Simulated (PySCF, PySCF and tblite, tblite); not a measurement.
**C6H9NS: a path driven as rotation about a bond, and NMR exchange**

How fast is rotation about a bond in C6H9NS (`C=CC(=S)N(C)C=C`), and when do the exchanging lines merge?

Programs: PySCF 2.14.0 with density-fitted response routines of our own, and tblite 0.8.0. All values are computed, except where a source is named. Atoms count from 0 throughout.

### Step 1. The molecule as given

17 atoms, charge 0, multiplicity 1; geometry from: force field or distance geometry start.

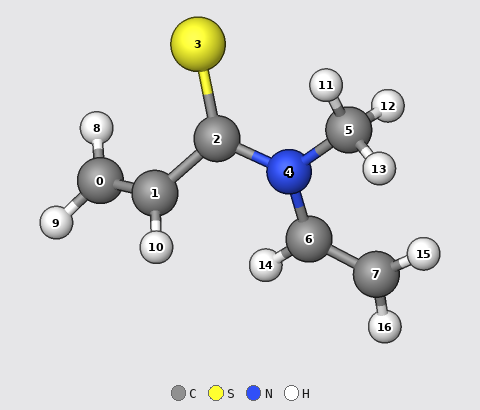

The starting geometry (carbon grey, sulfur yellow, nitrogen blue, hydrogen white), atoms numbered.

### Step 2. GFN2-xTB relaxation, start minimum

The job: settings as JSON, then the geometry in Å.

```
{"job": {"xc": "GFN2-xTB", "basis": "xTB", "kind": "relax"}, "charge": 0, "multiplicity": 1}
C     -2.826100    -1.182000    -0.217700
C     -1.797900    -0.552800     0.341600
C     -1.019100     0.561600    -0.295900
S     -1.823400     1.808400    -1.153800
N      0.377600     0.501600    -0.097100
C      1.199900     1.706500    -0.308300
C      1.036600    -0.704800     0.133700
C      2.359100    -0.878500     0.302500
H     -3.191200    -0.924800    -1.206500
H     -3.357700    -1.976300     0.311900
H     -1.463700    -0.847900     1.342500
H      0.613100     2.623300    -0.267500
H      1.698500     1.639400    -1.267600
H      1.949100     1.789600     0.494000
H      0.413400    -1.593100     0.167200
H      3.076300    -0.079600     0.280400
H      2.748600    -1.878400     0.467100
```

Launch:

```bash
> OMP_NUM_THREADS=1 python ens_run.py task.json out
```

The driver reads the study from task.json and runs its stages one after another.

The log of the run:

```text
step      E/eV     max force
  0    -640.42924    2.397
  1    -640.54240    1.435
  2    -640.61129    0.921
  3    -640.64242    0.549
  4    -640.66607    0.306
  5    -640.67539    0.297
  6    -640.68806    0.182
  7    -640.69167    0.168
  8    -640.69495    0.133
  9    -640.69714    0.140
 10    -640.69979    0.155
 11    -640.70227    0.136
 12    -640.70441    0.094
 13    -640.70593    0.101
 14    -640.70736    0.098
 15    -640.70871    0.103
 16    -640.70979    0.079
 17    -640.71059    0.069
 18    -640.71136    0.088
 19    -640.71232    0.088
 20    -640.71359    0.101
 21    -640.71501    0.107
 22    -640.71627    0.094
 23    -640.71730    0.090
 24    -640.71832    0.085
 25    -640.71934    0.095
 26    -640.72027    0.071
 27    -640.72113    0.078
 28    -640.72201    0.078
 29    -640.72293    0.074
 30    -640.72381    0.072
 31    -640.72463    0.072
 32    -640.72555    0.085
 33    -640.72679    0.098
 34    -640.72818    0.092
 35    -640.72928    0.086
 36    -640.72998    0.064
 37    -640.73054    0.069
 38    -640.73115    0.065
 39    -640.73173    0.058
 40    -640.73208    0.051
 41    -640.73224    0.038
 42    -640.73237    0.028
 43    -640.73250    0.031
 44    -640.73262    0.027
 45    -640.73272    0.026
 46    -640.73281    0.025
 47    -640.73291    0.025
 48    -640.73299    0.018
 49    -640.73304    0.019
 50    -640.73308    0.021
 51    -640.73314    0.020
 52    -640.73321    0.017
 53    -640.73329    0.021
 54    -640.73336    0.020
 55    -640.73342    0.017
 56    -640.73350    0.025
 57    -640.73360    0.025
 58    -640.73368    0.020
 59    -640.73376    0.019
 60    -640.73382    0.016
 61    -640.73388    0.019
 62    -640.73393    0.018
 63    -640.73399    0.020
 64    -640.73405    0.020
 65    -640.73414    0.025
 66    -640.73424    0.028
 67    -640.73434    0.027
 68    -640.73444    0.021
 69    -640.73456    0.034
 70    -640.73470    0.032
 71    -640.73487    0.042
 72    -640.73505    0.032
 73    -640.73524    0.032
 74    -640.73544    0.035
 75    -640.73564    0.052
 76    -640.73589    0.036
 77    -640.73607    0.026
 78    -640.73617    0.026
 79    -640.73627    0.028
 80    -640.73636    0.025
 81    -640.73642    0.018
 82    -640.73646    0.013
 83    -640.73649    0.012
 84    -640.73652    0.011
 85    -640.73654    0.013
 86    -640.73656    0.015
 87    -640.73658    0.014
 88    -640.73660    0.013
 89    -640.73662    0.008
 90    -640.73663    0.007
 91    -640.73664    0.006
 92    -640.73665    0.006
 93    -640.73665    0.005
 94    -640.73666    0.006
 95    -640.73666    0.006
 96    -640.73667    0.007
 97    -640.73667    0.007
 98    -640.73668    0.005
 99    -640.73669    0.006
100    -640.73669    0.007
101    -640.73670    0.009
102    -640.73671    0.008
103    -640.73672    0.008
104    -640.73673    0.008
105    -640.73674    0.009
106    -640.73675    0.009
107    -640.73676    0.007
108    -640.73677    0.005
109    -640.73677    0.005
110    -640.73677    0.004
111    -640.73677    0.003
```

The energy fell by 0.308 eV, and the atoms moved 0.23 Å (root mean square).

### Step 3. Relaxed scan, rotation

The job: settings as JSON, then the geometry in Å.

```
{"job": {"xc": "GFN2-xTB", "basis": "xTB", "coordinate": [["t", [1, 2, 4, 5], 0.25], ["t", [1, 2, 4, 6], 0.25], ["t", [3, 2, 4, 5], 0.25], ["t", [3, 2, 4, 6], 0.25]], "kind": "drive"}, "charge": 0, "multiplicity": 1}
C     -2.874632    -1.060337    -0.216049
C     -1.729751    -0.649609     0.313165
C     -0.968607     0.485753    -0.207786
S     -1.792482     1.787048    -0.808592
N      0.385679     0.456246    -0.123221
C      1.166500     1.643367    -0.388134
C      1.072175    -0.718747     0.139118
C      2.380472    -0.819574     0.350507
H     -3.273022    -0.596971    -1.103183
H     -3.443351    -1.865218     0.215302
H     -1.339024    -1.118677     1.207925
H      0.496601     2.439532    -0.706854
H      1.892752     1.445497    -1.177100
H      1.690711     1.955622     0.516683
H      0.458654    -1.607452     0.125637
H      3.049821     0.020220     0.368078
H      2.820506    -1.784669     0.521021
```

The log of the run:

```text
point  coordinate     E/eV
  0    -63.600     -640.70195
  1    -49.300     -640.59841
  2    -34.800     -640.41984
  3    -19.700     -640.20501
  4     -3.500     -640.05031
  5     13.500     -640.12977
  6     28.800     -640.32574
  7     43.400     -640.50605
  8     57.800     -640.63081
  9     72.200     -640.68130
 10     86.800     -640.67403
 11    101.300     -640.61931
```

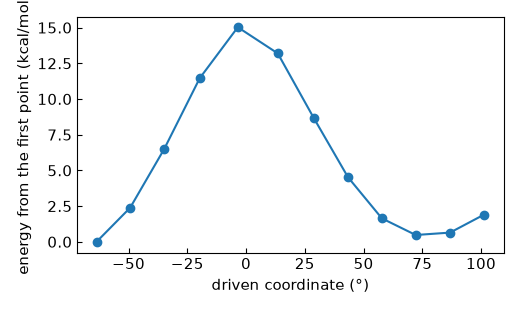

Energy along the scan.

### Step 4. Nudged elastic band, leg 1

The job, as its differences from that of step 3:

```diff
@@ -1,2 +1,2 @@
-{"job": {"xc": "GFN2-xTB", "basis": "xTB", "coordinate": [["t", [1, 2, 4, 5], 0.25], ["t", [1, 2, 4, 6], 0.25], ["t", [3, 2, 4, 5], 0.25], ["t", [3, 2, 4, 6], 0.25]], "kind": "drive"}, "charge": 0, "multiplicity": 1}
+{"job": {"xc": "GFN2-xTB", "basis": "xTB", "kind": "neb"}, "charge": 0, "multiplicity": 1}
 C     -2.874632    -1.060337    -0.216049
```

The log of the run:

```text
image   E - E0 / eV
  0       0.0000
  1       0.1043
  2       0.3819
  3       0.6876
  4       0.4217
  5       0.1233
  6       0.0484
```

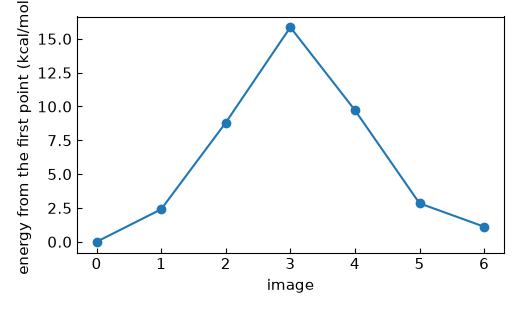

Energy along the band.

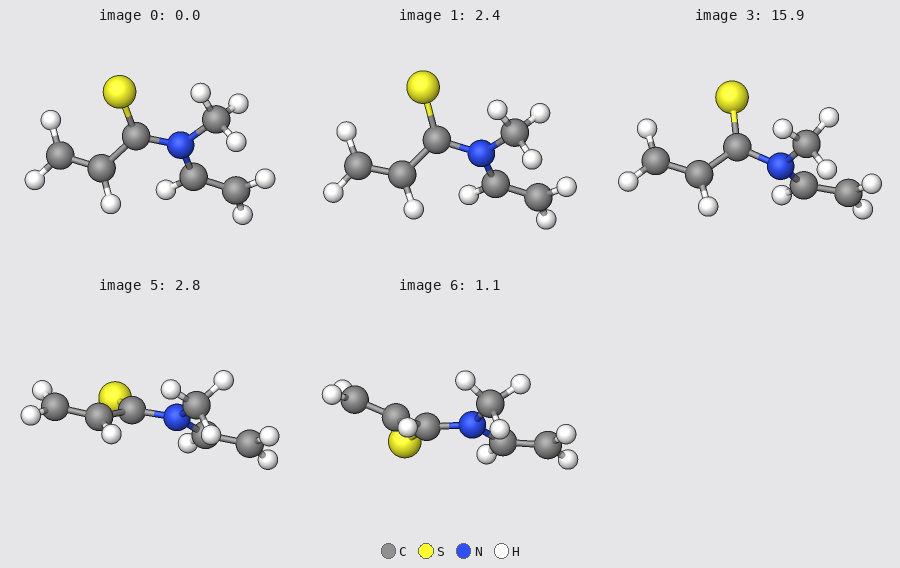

Images along the band, with energies in kcal/mol.

### Step 5. Saddle search, leg 1

The job: settings as JSON, then the geometry in Å.

```
{"job": {"xc": "GFN2-xTB", "basis": "xTB", "kind": "saddle"}, "charge": 0, "multiplicity": 1}
C     -3.155164    -0.574726     0.034148
C     -1.883642    -0.417982     0.403839
C     -0.818776    -0.050340    -0.501557
S     -1.033697     0.175032    -2.109589
N      0.440431     0.151422     0.107297
C      0.877987     1.530106     0.186536
C      1.392308    -0.842045    -0.057066
C      2.704216    -0.703171     0.087941
H     -3.447757    -0.456079    -0.996507
H     -3.928187    -0.814972     0.742623
H     -1.584448    -0.528797     1.438081
H      0.001362     2.174099     0.239938
H      1.485844     1.823592    -0.675674
H      1.462352     1.659063     1.098064
H      0.960654    -1.804426    -0.299902
H      3.175436     0.232217     0.326249
H      3.351083    -1.552992    -0.024420
```

The log of the run:

```text
step      E/eV     max force
  0    -640.04916   0.0377
  1    -640.04978   0.1187
  2    -640.04912   0.0361
  3    -640.05030   0.0505
  4    -640.05123   0.0406
  5    -640.05154   0.0394
  6    -640.05165   0.0022
lowest wavenumbers (cm-1): -160.5 74.9 81.2 166.5 178.8 200.4
```

Point group C1; 1 imaginary mode, 160i cm⁻¹, carried by C5, C1, S3, C6. Steps downhill from it reached both ends.

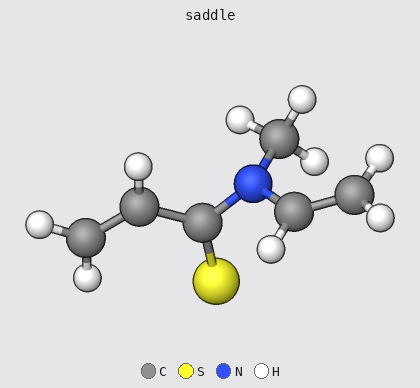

The saddle point.

### Step 6. Saddle search, other pyramid

The job: settings as JSON, then the geometry in Å.

```
{"job": {"xc": "GFN2-xTB", "basis": "xTB", "kind": "saddle"}, "charge": 0, "multiplicity": 1}
C     -3.151141    -0.593046    -0.003125
C     -1.900669    -0.369603     0.402505
C     -0.811627    -0.030463    -0.484340
S     -0.980198     0.137553    -2.104675
N      0.439499     0.160299     0.148985
C      1.070613    -1.054108     0.622771
C      0.587549     1.326284     0.885279
C      1.428541     1.528613     1.891365
H     -3.412662    -0.525460    -1.046720
H     -3.936112    -0.846539     0.687386
H     -1.631385    -0.438754     1.448537
H      0.896435    -1.845022    -0.106243
H      0.678691    -1.373559     1.595155
H      2.142832    -0.881850     0.705660
H     -0.039482     2.129845     0.520437
H      2.064875     0.762409     2.293521
H      1.506551     2.502295     2.337776
```

The log of the run:

```text
step      E/eV     max force
  0    -640.00334   0.3317
  1    -640.01937   0.0610
  2    -640.02021   0.0210
  3    -640.02028   0.0538
  4    -640.02036   0.0144
  5    -640.02038   0.0102
  6    -640.02039   0.0000
lowest wavenumbers (cm-1): -172.0 68.1 75.2 151.5 173.8 198.1
```

Point group C1; 1 imaginary mode, 172i cm⁻¹, carried by C5, C1, S3, C6. It was not shown to link both ends.

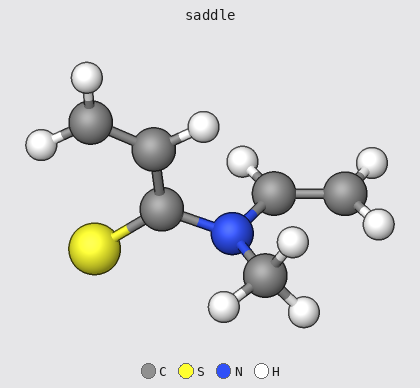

The saddle point.

### Step 7. Shieldings, start: PBE0/pcSseg-1

The job: settings as JSON, then the geometry in Å.

```
{"job": {"kind": "nmr", "xc": "PBE0", "basis": "pcSseg-1", "pop": false}, "charge": 0, "multiplicity": 1}
C     -2.874632    -1.060337    -0.216049
C     -1.729751    -0.649609     0.313165
C     -0.968607     0.485753    -0.207786
S     -1.792482     1.787048    -0.808592
N      0.385679     0.456246    -0.123221
C      1.166500     1.643367    -0.388134
C      1.072175    -0.718747     0.139118
C      2.380472    -0.819574     0.350507
H     -3.273022    -0.596971    -1.103183
H     -3.443351    -1.865218     0.215302
H     -1.339024    -1.118677     1.207925
H      0.496601     2.439532    -0.706854
H      1.892752     1.445497    -1.177100
H      1.690711     1.955622     0.516683
H      0.458654    -1.607452     0.125637
H      3.049821     0.020220     0.368078
H      2.820506    -1.784669     0.521021
```

The log of the run:

```text
coarse grid: 14784 points
cycle   1  E = -686.2756537435  dE =  1.213e+00  |g| = 5.252e-01  |ddm| = 3.840e+00
cycle   2  E = -686.0821335616  dE =  1.935e-01  |g| = 1.031e+00  |ddm| = 1.671e+00
cycle   3  E = -686.3481230423  dE = -2.660e-01  |g| = 1.593e-01  |ddm| = 1.216e+00
cycle   4  E = -686.3545749631  dE = -6.452e-03  |g| = 4.423e-02  |ddm| = 2.252e-01
cycle   5  E = -686.3550590096  dE = -4.840e-04  |g| = 1.687e-02  |ddm| = 7.030e-02
cycle   6  E = -686.3551325057  dE = -7.350e-05  |g| = 3.612e-03  |ddm| = 1.802e-02
cycle   7  E = -686.3551353670  dE = -2.861e-06  |g| = 1.189e-03  |ddm| = 3.979e-03
final grid: 138336 points
cycle   8  E = -686.4047996259  dE = -3.769e-05  |g| = 1.093e-02  |ddm| = 3.792e-02
cycle   9  E = -686.4047330719  dE =  6.655e-05  |g| = 1.857e-02  |ddm| = 3.317e-02
cycle  10  E = -686.4048297265  dE = -9.665e-05  |g| = 3.358e-03  |ddm| = 2.523e-02
cycle  11  E = -686.4048324296  dE = -2.703e-06  |g| = 5.573e-04  |ddm| = 3.313e-03
cycle  12  E = -686.4048325133  dE = -8.366e-08  |g| = 2.099e-04  |ddm| = 8.561e-04
cycle  13  E = -686.4048325238  dE = -1.056e-08  |g| = 5.776e-05  |ddm| = 2.137e-04
cycle  14  E = -686.4048325247  dE = -9.047e-10  |g| = 1.918e-05  |ddm| = 8.904e-05
converged SCF energy = -686.4048325247

GIAO shielding tensors (ppm)
atom      isotropic    diamagn.    paramagn.     s11        s22        s33       span
  0 C       46.812     252.353    -205.541    -66.031     39.757    166.710    232.742
  1 C       45.308     257.458    -212.150    -68.830     55.028    149.726    218.556
  2 C      -20.002     253.597    -273.599   -166.095     -0.224    106.314    272.409
  3 S       39.111    1057.998   -1018.887   -648.550    101.103    664.780   1313.330
  4 N       77.529     333.054    -255.525    -41.358     98.117    175.829    217.187
  5 C      149.748     245.969     -96.221    128.783    142.712    177.748     48.965
  6 C       45.722     255.489    -209.767    -60.455     63.774    133.846    194.301
  7 C       87.312     255.346    -168.034      3.098     88.041    170.797    167.698
  8 H       24.793      31.106      -6.313     20.115     24.514     29.751      9.635
  9 H       25.779      28.366      -2.587     23.017     25.809     28.511      5.494
 10 H       24.962      32.755      -7.793     21.452     24.131     29.303      7.851
 11 H       25.270      29.933      -4.663     17.803     27.195     30.811     13.008
 12 H       29.087      30.228      -1.141     25.560     26.940     34.761      9.201
 13 H       28.891      30.324      -1.433     24.542     26.842     35.290     10.748
 14 H       24.564      33.602      -9.038     20.584     23.205     29.903      9.318
 15 H       27.206      31.894      -4.688     24.522     25.246     31.850      7.328
 16 H       27.065      29.629      -2.563     24.912     26.291     29.994      5.082
```

Run time: 24 s. Hardware: 1 thread of Arm Neoverse V1, shared host; peak memory 0.9 GiB.

This run: HOMO -6.07 eV, LUMO -1.92 eV; dipole 3.28 D.

### Step 8. Shieldings, saddle of leg 1: PBE0/pcSseg-1

The job: settings as JSON, then the geometry in Å.

```
{"job": {"kind": "nmr", "xc": "PBE0", "basis": "pcSseg-1", "pop": false}, "charge": 0, "multiplicity": 1}
C     -3.151141    -0.593046    -0.003125
C     -1.900669    -0.369603     0.402505
C     -0.811627    -0.030463    -0.484340
S     -0.980198     0.137553    -2.104675
N      0.439499     0.160299     0.148985
C      0.880347     1.538152     0.217828
C      1.383363    -0.839198    -0.034579
C      2.701240    -0.712358     0.052162
H     -3.412662    -0.525460    -1.046720
H     -3.936112    -0.846539     0.687386
H     -1.631385    -0.438754     1.448537
H      0.016922     2.170859     0.421605
H      1.352918     1.869900    -0.713730
H      1.590779     1.637700     1.037325
H      0.933099    -1.807017    -0.215068
H      3.195170     0.226181     0.222151
H      3.330457    -1.578207    -0.036247
```

The log of the run:

```text
coarse grid: 14784 points
cycle   1  E = -686.2586199220  dE =  1.146e+00  |g| = 4.951e-01  |ddm| = 3.873e+00
cycle   2  E = -686.1264445438  dE =  1.322e-01  |g| = 8.850e-01  |ddm| = 1.336e+00
cycle   3  E = -686.3189243669  dE = -1.925e-01  |g| = 1.794e-01  |ddm| = 1.047e+00
cycle   4  E = -686.3272994250  dE = -8.375e-03  |g| = 4.782e-02  |ddm| = 2.593e-01
cycle   5  E = -686.3278795641  dE = -5.801e-04  |g| = 1.577e-02  |ddm| = 7.318e-02
cycle   6  E = -686.3279409540  dE = -6.139e-05  |g| = 4.177e-03  |ddm| = 1.728e-02
cycle   7  E = -686.3279446402  dE = -3.686e-06  |g| = 1.522e-03  |ddm| = 4.674e-03
final grid: 138336 points
cycle   8  E = -686.3775104931  dE = -2.511e-05  |g| = 1.143e-02  |ddm| = 3.628e-02
cycle   9  E = -686.3774214515  dE =  8.904e-05  |g| = 2.078e-02  |ddm| = 3.536e-02
cycle  10  E = -686.3775429692  dE = -1.215e-04  |g| = 3.781e-03  |ddm| = 2.749e-02
cycle  11  E = -686.3775465674  dE = -3.598e-06  |g| = 4.891e-04  |ddm| = 3.841e-03
cycle  12  E = -686.3775466290  dE = -6.162e-08  |g| = 2.254e-04  |ddm| = 7.642e-04
cycle  13  E = -686.3775466422  dE = -1.323e-08  |g| = 4.770e-05  |ddm| = 2.368e-04
cycle  14  E = -686.3775466428  dE = -5.577e-10  |g| = 1.599e-05  |ddm| = 7.329e-05
converged SCF energy = -686.3775466428

GIAO shielding tensors (ppm)
atom      isotropic    diamagn.    paramagn.     s11        s22        s33       span
  0 C       37.582     253.770    -216.187    -74.627     17.600    169.774    244.401
  1 C       38.947     251.169    -212.222    -67.479     49.550    134.771    202.250
  2 C      -70.872     257.437    -328.309   -268.366    -44.179     99.930    368.296
  3 S     -517.156    1058.258   -1575.415  -1724.453   -591.105    764.089   2488.542
  4 N      131.449     331.302    -199.853     61.080    143.347    189.920    128.841
  5 C      147.969     247.292     -99.323    116.849    147.619    179.439     62.591
  6 C       39.986     254.338    -214.352    -73.162     57.141    135.979    209.140
  7 C      101.230     255.153    -153.923      9.733    117.163    176.794    167.061
  8 H       24.025      31.707      -7.681     20.979     22.575     28.523      7.544
  9 H       25.392      27.772      -2.380     23.768     25.154     27.253      3.485
 10 H       24.826      32.488      -7.662     21.072     23.679     29.726      8.654
 11 H       29.124      30.845      -1.721     24.808     28.297     34.268      9.460
 12 H       28.979      30.756      -1.778     24.903     27.428     34.605      9.702
 13 H       28.844      31.319      -2.475     25.525     26.279     34.726      9.201
 14 H       25.764      32.258      -6.493     22.759     24.706     29.829      7.071
 15 H       27.709      32.301      -4.591     24.964     25.912     32.252      7.288
 16 H       27.564      29.267      -1.703     25.576     26.352     30.765      5.189
```

Wall time 32 s (1 thread of Arm Neoverse V1, shared host); peak memory 0.78 GiB.

Key values: HOMO -5.97 eV, LUMO -2.99 eV; dipole 2.39 D.

Orbitals, density, ELF and potential are computed afterwards from the orbital file.

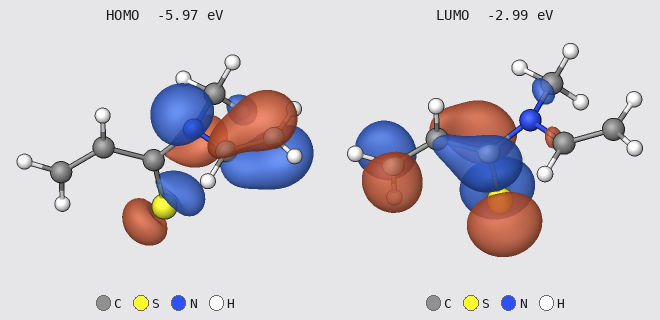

PBE0/pcSseg-1 orbitals near the gap, drawn at the value that encloses 70 % of each; the two colours are the two signs.

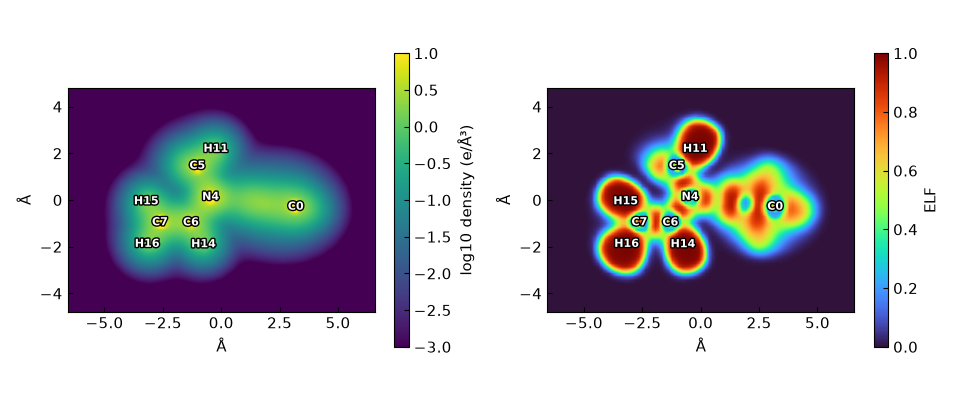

Density (left) and ELF (right) in a plane through or near 9 of the atoms.

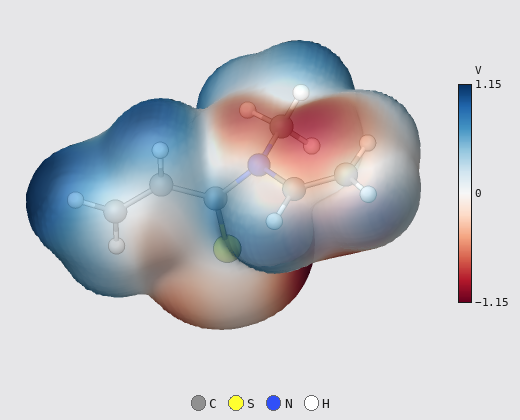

Electrostatic potential on the surface of density 0.002 e/bohr³; red is low, blue high. It runs from -1.15 V near S3 to 1.09 V near H9.

(Continued in part 2 of 2.)
